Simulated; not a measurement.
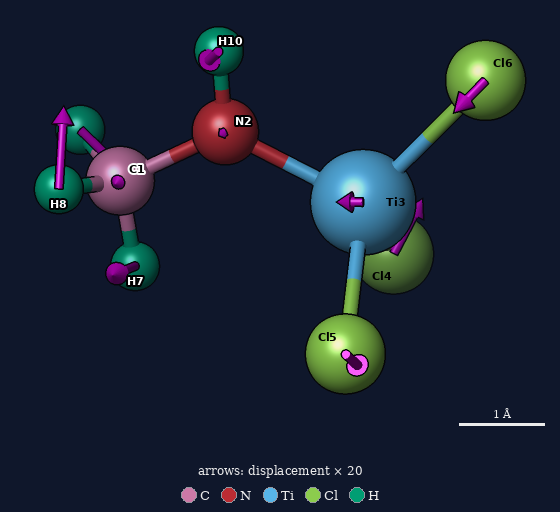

This is a relaxation of CH4Cl3NTi. The starting structure is drawn; purple arrows show the displacements, 20 times their true length. The two geometries are superimposed by the best rigid fit.

A ball-and-stick model, seen from a free direction.

The start comes from PBE-D4/def2-SVP.

Method: RKS PBE0-D4/def2-TZVP. (force threshold 0.005 eV/Å; at most 150 steps)

Question: Which element moves most?

Answer: Hydrogen: up to 0.065 Å, against 0.038 Å for chlorine.

Question: What did the optimiser do to the structure, and how much energy did it gain?

Answer: The largest move after the best rigid fit is that of an H atom, 0.065 Å. Largest moves by element: H 0.065 Å, Cl 0.038 Å, Ti 0.017 Å, C 0.009 Å, N 0.006 Å. Some distances before and after: C–H 1.113 → 1.095 Å, H–N 1.029 → 1.013 Å, N–Ti 1.841 → 1.829 Å, Cl–Ti 2.195 → 2.184 Å. The energy falls by 2.78 kJ/mol in 8 geometry steps. Largest force component: 0.53 eV/Å at the start, 0.00093 eV/Å at the end. The run took 82 s on 4 threads of Arm Neoverse V2, with other jobs on the host.
